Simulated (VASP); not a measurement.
# Adsorption sites of NO on Au(111), part 4 of 7

Where does NO sit on Au(111), and how strongly does it bind?

VASP 6.6.1, plane waves and PAW; the level of theory is named at each step.

So far. Step 6 (The free molecule): The run ended after 4 ionic steps, 0.012 eV below its first step, once the forces on the free atoms met EDIFFG = -0.03. Step 6 (The free molecule): Energy at zero smearing: -11.97373 eV.

## (7) Relaxing the adsorbate, site ontop

This step: RPBE, spin-polarised, with small moments to start from; plane waves and PAW (Au, N, O) (VASP 6.6.1).

System of this step: Au12NO (Au(111)). The cell holds 14 atoms: 12 Au, 1 N and 1 O. Cell: a = 5.935 Å, b = 5.935 Å, c = 19.846 Å, α = 90.0°, β = 90.0°, γ = 60.0°. It derives from Au. NO over the ontop site of Au(111). Vacuum lies along c.

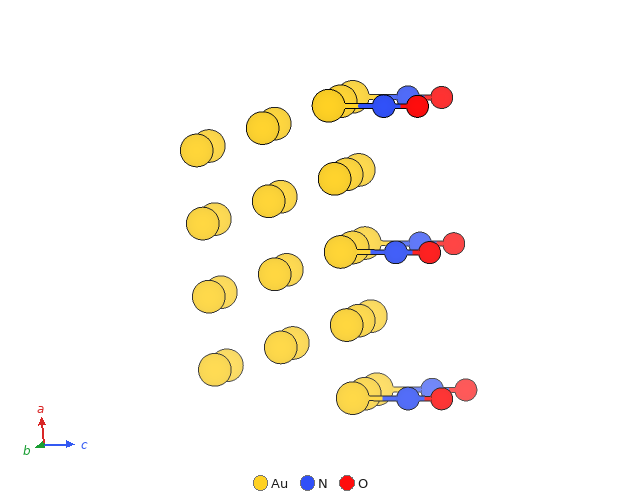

The cell of this step (gold yellow, nitrogen blue, oxygen red). 2×1×1 cells are drawn. Some periodic images of atoms are drawn too.

The adsorbate starts over a high-symmetry site, and it relaxes with the upper layers within that symmetry.

File INCAR:

```
SYSTEM = Au12NO
PREC = Normal
ENCUT = 440
EDIFF = 1E-05
NELM = 120
ISMEAR = 1
SIGMA = 0.15
LREAL = Auto
ALGO = Fast
GGA = RP
NBANDS = 96
ISPIN = 2
MAGMOM = 0 0 0 0 0 0 0 0 0 0 0 0 0.6 0.6
LASPH = .TRUE.
LMAXMIX = 4
LORBIT = 11
LWAVE = .FALSE.
LCHARG = .FALSE.
KPAR = 4
IBRION = 2
NSW = 50
ISIF = 2
EDIFFG = -0.03
POTIM = 0.4
MAXMIX = 40
IDIPOL = 3
LDIPOL = .TRUE.
DIPOL = 0.5 0.5 0.538
```

File POSCAR:

```
Au12NO
1.0
    5.9349673561      0.0000000000      0.0000000000
    2.9674836780      5.1398325010      0.0000000000
    0.0000000000      0.0000000000     19.8458805542
Au N O
12 1 1
Selective dynamics
Direct
    0.1666666700      0.1666666700      0.3779121800  F F F
    0.6666666700      0.1666666700      0.3779121800  F F F
    0.1666666700      0.6666666700      0.3779121800  F F F
    0.6666666700      0.6666666700      0.3779121800  F F F
    0.8333333300      0.3333333300      0.5026935800  T T T
    0.3333333300      0.3333333300      0.5026935800  T T T
    0.8333333300      0.8333333300      0.5026935800  T T T
    0.3333333300      0.8333333300      0.5026935800  T T T
    0.0000000000      0.0000000000      0.6274078800  T T T
    0.5000000000      0.0000000000      0.6274078800  T T T
    0.0000000000      0.5000000000      0.6274078800  T T T
    0.5000000000      0.5000000000      0.6274078800  T T T
    0.0000000000      0.0000000000      0.7231456400  T T T
    0.0000000000      0.0000000000      0.7815960500  T T T
```

File KPOINTS:

```
Automatic mesh
0
Gamma
6 6 1
0 0 0
```

PAW data sets: Au, N and O (PBE family, release 64).

On the command line:

```sh
> mpirun -np 4 vasp_std
```

The log of the run:

```text
[banner, memory and clock lines left out]
running    4 mpi-ranks, on    1 nodes
[...]
[... a notice as in an earlier step ...]

 LDA part: xc-table for (Slater+PW92), standard interpolation
 POSCAR, INCAR and KPOINTS ok, starting setup
[...]
entering main loop
       N       E                     dE             d eps       ncg     rms          rms(c)
DAV:   1     0.893480331938E+03    0.89348E+03   -0.57951E+04  2696   0.111E+03
DAV:   2     0.125120951339E+02   -0.88097E+03   -0.80339E+03  3096   0.255E+02
DAV:   3    -0.429943237412E+02   -0.55506E+02   -0.52709E+02  3128   0.595E+01
DAV:   4    -0.442203000352E+02   -0.12260E+01   -0.12006E+01  2984   0.893E+00
[...]
RMM:  26    -0.407197760838E+02   -0.11919E-03   -0.21588E-05  1840   0.130E-02    0.797E-03
RMM:  27    -0.407198373267E+02   -0.61243E-04   -0.12751E-05  1758   0.110E-02    0.650E-03
RMM:  28    -0.407198445541E+02   -0.72273E-05   -0.89940E-06  1692   0.913E-03
   1 F= -.40719845E+02 E0= -.40719648E+02  d E =-.407198E+02  mag=    -0.0012
[... from here on, the cycles between the ionic steps are left out ...]
   2 F= -.40852717E+02 E0= -.40845191E+02  d E =-.132873E+00  mag=     0.6586
   5 F= -.41060697E+02 E0= -.41053127E+02  d E =-.197961E+00  mag=    -0.7219
   9 F= -.41107995E+02 E0= -.41100429E+02  d E =-.145067E-01  mag=    -0.8219
  13 F= -.41159516E+02 E0= -.41152938E+02  d E =-.238827E-01  mag=    -0.8746
  17 F= -.41197238E+02 E0= -.41190922E+02  d E =-.295670E-01  mag=    -0.9063
  21 F= -.41217895E+02 E0= -.41210665E+02  d E =-.145816E-01  mag=    -0.9341
  25 F= -.41239075E+02 E0= -.41230878E+02  d E =-.211801E-01  mag=    -0.9196
  29 F= -.41256877E+02 E0= -.41247554E+02  d E =-.178023E-01  mag=    -0.9423
  33 F= -.41294195E+02 E0= -.41282793E+02  d E =-.722423E-02  mag=    -0.9400
  37 F= -.41331211E+02 E0= -.41317608E+02  d E =-.266637E-01  mag=    -0.9539
  41 F= -.41347091E+02 E0= -.41332204E+02  d E =-.116355E-01  mag=    -0.9707
  45 F= -.41375473E+02 E0= -.41359541E+02  d E =-.494618E-02  mag=    -0.9682
  49 F= -.41423839E+02 E0= -.41408418E+02  d E =-.420445E-02  mag=    -0.9559
  50 F= -.41424666E+02 E0= -.41409251E+02  d E =-.503170E-02  mag=    -0.9585
[...]
```

It took 38 min on 4 MPI ranks of Intel Xeon 6975P-C (Granite Rapids), shared host; peak memory 3 GiB.

Parts of OUTCAR (step 7):

```text
 dipolmoment           0.000000      0.000000     -0.071403 electrons x Angstroem

 spin component 1
 k-point     1 :       0.0000    0.0000    0.0000
  band No.  band energies     occupation
    ...
     64      -1.3634      1.00000
     65      -1.3254      1.00000
     66      -1.3236      1.00000
     67      -1.3236      1.00000
     68      -1.1435      1.00000
     69       0.5922     -0.00036
     70       0.5922     -0.00036
     71       0.6010     -0.00027
     72       0.9368     -0.00000
     73       1.2710     -0.00000
    ...

 k-point     2 :       0.1667   -0.0000    0.0000
  band No.  band energies     occupation
    ...
     66      -1.4964      1.00000
     67      -1.4750      1.00000
     68      -0.9643      1.00000
     69      -0.8420      1.00000
     70       0.0415      1.01569
     71       0.3100     -0.00461
     72       0.3140     -0.00966
     73       1.2120     -0.00000
     74       1.2670     -0.00000
     75       1.3746     -0.00000
    ...

  Total       -7.2642620     -7.2642620      3.6235287      0.0000000      0.0000000      0.0000000
  in kB      -19.2249142    -19.2249142      9.5896909      0.0000000      0.0000000      0.0000000
  external PRESSURE =      -9.6200458 kB  Pullay stress =       0.0000000 kB

 POSITION                                       TOTAL-FORCE (eV/Angst)
 -----------------------------------------------------------------------------------
      1.48374      0.85664      7.50000        -0.008264     -0.004771     -0.156936
      4.45123      0.85664      7.50000         0.008264     -0.004771     -0.156936
      2.96748      3.42656      7.50000        -0.000000      0.009543     -0.156936
      5.93497      3.42656      7.50000        -0.000000      0.000000     -0.201012
      5.93497      1.73089      9.89194         0.000000     -0.199771     -0.048752
      2.96748      1.71328      9.88471        -0.000000      0.000000      0.028638
      7.40346      4.27439      9.89194         0.173007      0.099886     -0.048752
      4.46648      4.27439      9.89194        -0.173007      0.099886     -0.048752
      0.00000      0.00000     12.27878        -0.000000      0.000000      0.019784
      5.93497      5.12579     12.26817        -0.000000      0.107175      0.219241
      7.40655      2.57694     12.26817         0.092816     -0.053588      0.219241
      4.46339      2.57694     12.26817        -0.092816     -0.053588      0.219241
      0.00000      0.00000     15.42025        -0.000000     -0.000000      0.038885
      0.00000      0.00000     16.59381        -0.000000      0.000000      0.073048
 -----------------------------------------------------------------------------------
    total drift:                               -0.000083     -0.000048     -0.005200

  FREE ENERGIE OF THE ION-ELECTRON SYSTEM (eV)
  ---------------------------------------------------
  free  energy   TOTEN  =       -41.4246659302 eV

  energy  without entropy=      -41.3784211577  energy(sigma->0) =      -41.40925101

 vacuum level on the upper side and lower side of the slab         4.601         5.059

 magnetization (x)
# of ion       s       p       d       tot
------------------------------------------
    1        0.001   0.001   0.001   0.004
    2        0.001   0.001   0.001   0.004
    3        0.001   0.001   0.001   0.004
    4       -0.000   0.001  -0.000   0.001
    5        0.001  -0.000   0.000   0.001
    6       -0.001  -0.000  -0.000  -0.001
    7        0.001  -0.000   0.000   0.001
    8        0.001  -0.000   0.000   0.001
    9        0.000  -0.000  -0.004  -0.003
   10        0.002   0.000  -0.001   0.001
   11        0.002   0.000  -0.001   0.001
   12        0.002   0.000  -0.001   0.001
   13       -0.010  -0.434   0.000  -0.444
   14       -0.003  -0.242   0.000  -0.245
--------------------------------------------------
tot         -0.001  -0.673  -0.004  -0.677

[... 6 parts as in an earlier step ...]

[... 18 further parts left out ...]
[key lines of the parts left out:]
E-fermi :   0.1805
```

CONTCAR:

```
Au12NO
   1.00000000000000
     5.9349673560999996    0.0000000000000000    0.0000000000000000
     2.9674836779999998    5.1398325009999999    0.0000000000000000
     0.0000000000000000    0.0000000000000000   19.8458805542000007
  Au              N               O
    12     1     1
Selective dynamics
Direct
     0.1666666699999979    0.1666666699999979    0.3779121800000027   F   F   F
     0.6666666699999979    0.1666666699999979    0.3779121800000027   F   F   F
     0.1666666699999979    0.6666666699999979    0.3779121800000027   F   F   F
     0.6666666699999979    0.6666666699999979    0.3779121800000027   F   F   F
     0.8316201494408373    0.3367596911183318    0.4984378839120953   T   T   T
     0.3333333300000021    0.3333333300000021    0.4980734039274614   T   T   T
     0.8316201494408373    0.8316201494408373    0.4984378839120953   T   T   T
     0.3367596911183318    0.8316201494408373    0.4984378839120953   T   T   T
     0.0000000000000000    0.0000000000000000    0.6187066755700723   T   T   T
     0.5013662145610548    0.9972675708778908    0.6181722408790048   T   T   T
     0.9972675708778908    0.5013662145610548    0.6181722408790048   T   T   T
     0.5013662145610548    0.5013662145610548    0.6181722408790048   T   T   T
     0.0000000000000000    0.0000000000000000    0.7770002185750403   T   T   T
     0.0000000000000000    0.0000000000000000    0.8361338644995659   T   T   T
```

The steps of the relaxation (22 of 50):

```
step  energy less that of the first step (eV)  largest force (eV/Å)
   1                                   0.0000                2.3464
   3                                  -0.1429                3.8005
   6                                  -0.3423                1.7405
   8                                  -0.3736                0.9310
  10                                  -0.4130                1.0062
  13                                  -0.4397                0.7871
  15                                  -0.4478                0.9328
  17                                  -0.4774                0.8918
  20                                  -0.4948                0.7594
  22                                  -0.5049                0.6850
  24                                  -0.5090                2.0621
  27                                  -0.5334                0.4525
  29                                  -0.5370                0.5469
  31                                  -0.5552                0.5001
  34                                  -0.5840                0.5433
  36                                  -0.5943                0.5923
  38                                  -0.6056                1.3340
  41                                  -0.6272                0.9018
  43                                  -0.6489                0.3886
  45                                  -0.6556                0.3490
  48                                  -0.6998                0.9576
  50                                  -0.7048                0.2440
```

The atoms that moved most (Å):

```
atom      dx      dy      dz  length
 O14   0.000   0.000   1.082   1.082
 N13   0.000   0.000   1.069   1.069
Au12   0.012   0.007  -0.183   0.184
Au10   0.000  -0.014  -0.183   0.184
Au11  -0.012   0.007  -0.183   0.184
 Au9   0.000   0.000  -0.173   0.173
 Au6   0.000   0.000  -0.092   0.092
 Au8   0.015  -0.009  -0.084   0.086
```

Final coordinates:

```
Au N O
1.0
     5.93497    0.00000    0.00000
     2.96748    5.13983    0.00000
     0.00000    0.00000   19.84588
Au N O
12 1 1
Direct
  0.16667 0.16667 0.37791
  0.66667 0.16667 0.37791
  0.16667 0.66667 0.37791
  0.66667 0.66667 0.37791
  0.83162 0.33676 0.49844
  0.33333 0.33333 0.49807
  0.83162 0.83162 0.49844
  0.33676 0.83162 0.49844
  0.00000 0.00000 0.61871
  0.50137 0.99727 0.61817
  0.99727 0.50137 0.61817
  0.50137 0.50137 0.61817
  0.00000 0.00000 0.77700
  0.00000 0.00000 0.83613
```

The run used up its steps with a largest force of 0.24 eV/Å at its last finished step, so it is continued.

## (8) Going on with the relaxation

The relaxation goes on from its last finished geometry.

INCAR: that of step 7 with these lines changed.

```diff
@@ -23,3 +23,3 @@
 EDIFFG = -0.03
-POTIM = 0.4
+POTIM = 0.25
 MAXMIX = 40
```

File POSCAR:

```
Au12NO
1.0
    5.9349673561      0.0000000000      0.0000000000
    2.9674836780      5.1398325010      0.0000000000
    0.0000000000      0.0000000000     19.8458805542
Au N O
12 1 1
Selective dynamics
Direct
    0.1666666700      0.1666666700      0.3779121800  F F F
    0.6666666700      0.1666666700      0.3779121800  F F F
    0.1666666700      0.6666666700      0.3779121800  F F F
    0.6666666700      0.6666666700      0.3779121800  F F F
    0.8316201494      0.3367596911      0.4984378839  T T T
    0.3333333300      0.3333333300      0.4980734039  T T T
    0.8316201494      0.8316201494      0.4984378839  T T T
    0.3367596911      0.8316201494      0.4984378839  T T T
    0.0000000000      0.0000000000      0.6187066756  T T T
    0.5013662146      0.9972675709      0.6181722409  T T T
    0.9972675709      0.5013662146      0.6181722409  T T T
    0.5013662146      0.5013662146      0.6181722409  T T T
    0.0000000000      0.0000000000      0.7770002186  T T T
    0.0000000000      0.0000000000      0.8361338645  T T T
```

KPOINTS is that of step 7.

On the command line:

```sh
> mpirun -np 4 vasp_std
```

The log of the run:

```text
[... set-up lines as in an earlier step ...]
 entering main loop
       N       E                     dE             d eps       ncg     rms          rms(c)
DAV:   1     0.887436554734E+03    0.88744E+03   -0.57823E+04  2688   0.111E+03
DAV:   2     0.117495877873E+02   -0.87569E+03   -0.79785E+03  3096   0.253E+02
DAV:   3    -0.437499415820E+02   -0.55500E+02   -0.51984E+02  3120   0.591E+01
DAV:   4    -0.448486769950E+02   -0.10987E+01   -0.10919E+01  2976   0.838E+00
[...]
RMM:  29    -0.414246376235E+02   -0.76295E-04   -0.14734E-05  1573   0.800E-03    0.404E-02
RMM:  30    -0.414246761426E+02   -0.38519E-04   -0.95939E-06  1466   0.621E-03    0.124E-02
RMM:  31    -0.414246840608E+02   -0.79182E-05   -0.17856E-06  1140   0.393E-03
   1 F= -.41424684E+02 E0= -.41409265E+02  d E =-.414247E+02  mag=     0.9611
[... from here on, the cycles between the ionic steps are left out ...]
   2 F= -.41431456E+02 E0= -.41416116E+02  d E =-.677199E-02  mag=     0.9535
   5 F= -.41445748E+02 E0= -.41431171E+02  d E =0.773992E-04  mag=     0.9339
   9 F= -.41463337E+02 E0= -.41449618E+02  d E =-.160995E-01  mag=     0.9315
  13 F= -.41477577E+02 E0= -.41466217E+02  d E =-.137337E-02  mag=     0.9215
  17 F= -.41480491E+02 E0= -.41469395E+02  d E =-.135269E-02  mag=     0.9158
  21 F= -.41491817E+02 E0= -.41481395E+02  d E =-.126787E-01  mag=     0.9136
  25 F= -.41494430E+02 E0= -.41483956E+02  d E =-.166601E-02  mag=     0.9176
  29 F= -.41496682E+02 E0= -.41486282E+02  d E =-.992116E-03  mag=     0.9146
  33 F= -.41501031E+02 E0= -.41490531E+02  d E =-.532792E-03  mag=     0.9166
  37 F= -.41501845E+02 E0= -.41491324E+02  d E =-.267250E-03  mag=     0.9195
  41 F= -.41508693E+02 E0= -.41497797E+02  d E =-.711531E-02  mag=     0.9291
  45 F= -.41511303E+02 E0= -.41500201E+02  d E =-.938894E-03  mag=     0.9337
  49 F= -.41515254E+02 E0= -.41503881E+02  d E =-.488990E-02  mag=     0.9335
  50 F= -.41515393E+02 E0= -.41503989E+02  d E =-.502867E-02  mag=     0.9330
[...]
opt :   0.3514  next Energy=   -41.515408 (dE=-0.504E-02)
```

Run time: 26 min. Hardware: 4 MPI ranks; peak memory 2.9 GiB.

OUTCAR, selected parts (step 8):

```text
 dipolmoment           0.000000      0.000000     -0.091481 electrons x Angstroem

 spin component 1
 k-point     1 :       0.0000    0.0000    0.0000
  band No.  band energies     occupation
    ...
     66      -1.3185      1.00000
     67      -1.3170      1.00000
     68      -1.2316      1.00000
     69       0.1210      0.56189
     70       0.1213      0.56061
     71       0.6598     -0.00000
     72       0.6688     -0.00000
     73       0.6688     -0.00000
     74       0.8352     -0.00000
     75       1.4088     -0.00000
    ...

 k-point     2 :       0.1667   -0.0000    0.0000
  band No.  band energies     occupation
    ...
     67      -1.4840      1.00000
     68      -0.9606      1.00000
     69      -0.9456      1.00000
     70      -0.0157      1.02349
     71       0.1159      0.59080
     72       0.1782      0.25262
     73       0.3517     -0.02921
     74       0.3611     -0.02644
     75       1.2845     -0.00000
     76       1.3370     -0.00000
    ...

  Total      -12.0061441    -12.0061441      0.2635694      0.0000000      0.0000000      0.0000000
  in kB      -31.7743342    -31.7743342      0.6975380      0.0000000      0.0000000      0.0000000
  external PRESSURE =     -20.9503768 kB  Pullay stress =       0.0000000 kB

 POSITION                                       TOTAL-FORCE (eV/Angst)
 -----------------------------------------------------------------------------------
      1.48374      0.85664      7.50000         0.031139      0.017978      0.028543
      4.45123      0.85664      7.50000        -0.031139      0.017978      0.028543
      2.96748      3.42656      7.50000         0.000000     -0.035956      0.028543
      5.93497      3.42656      7.50000        -0.000000      0.000000      0.005893
      5.93497      1.71372      9.98002         0.000000     -0.004468     -0.028177
      2.96748      1.71328     10.02450        -0.000000      0.000000     -0.187753
      7.41832      4.28297      9.98002         0.003870      0.002234     -0.028177
      4.45161      4.28297      9.98002        -0.003870      0.002234     -0.028177
      2.96748      5.13983     12.46781        -0.000000      0.000000     -0.128059
      2.96748      0.01052     12.46080         0.000000     -0.111061      0.064769
      1.49285      2.56466     12.46080        -0.096182      0.055531      0.064769
      4.44212      2.56466     12.46080         0.096182      0.055531      0.064769
      2.96748      5.13983     15.75018         0.000000     -0.000000     -0.027908
      2.96748      5.13983     16.92245        -0.000000      0.000000      0.142421
 -----------------------------------------------------------------------------------
    total drift:                               -0.000080     -0.000046      0.036577

  FREE ENERGIE OF THE ION-ELECTRON SYSTEM (eV)
  ---------------------------------------------------
  free  energy   TOTEN  =       -41.5153925637 eV

  energy  without entropy=      -41.4811823295  energy(sigma->0) =      -41.50398915

 vacuum level on the upper side and lower side of the slab         4.699         5.273

 magnetization (x)
# of ion       s       p       d       tot
------------------------------------------
    1       -0.001  -0.001  -0.001  -0.003
    2       -0.001  -0.001  -0.001  -0.003
    3       -0.001  -0.001  -0.001  -0.003
    4       -0.001  -0.001  -0.001  -0.003
    5       -0.001   0.000  -0.000  -0.001
    6       -0.001   0.000  -0.001  -0.002
    7       -0.001   0.000  -0.000  -0.001
    8       -0.001   0.000  -0.000  -0.001
    9       -0.000  -0.000   0.001   0.000
   10       -0.002  -0.001   0.001  -0.002
   11       -0.002  -0.001   0.001  -0.002
   12       -0.002  -0.001   0.001  -0.002
   13        0.010   0.435   0.000   0.445
   14        0.003   0.237   0.000   0.240
--------------------------------------------------
tot         -0.001   0.667  -0.003   0.664

[... 7 parts as in an earlier step ...]

[... 17 further parts left out ...]
[key lines of the parts left out:]
E-fermi :   0.1320
```

The relaxation used up its NSW steps before the forces met EDIFFG.

(Part 4 of 7 ends here.)

[Lines on the potential files, build, host, timing and source positions are cut from VASP's logs without a mark.]

[Logs are printed without paths, hosts, clocks, repeated set-up lines and the standing remarks that a program may print on its own settings, such as how far it seeks lower states.]

[Hosts, paths, dates, database ids (printed as entryN), source tags and the programs' standing remarks are cut or masked in the printed files.]

[Runs that stopped without an error message from VASP are left out.]

[In band tables of VASP the shares of atoms and orbitals are scaled to a sum of 1 inside the atoms' spheres.]
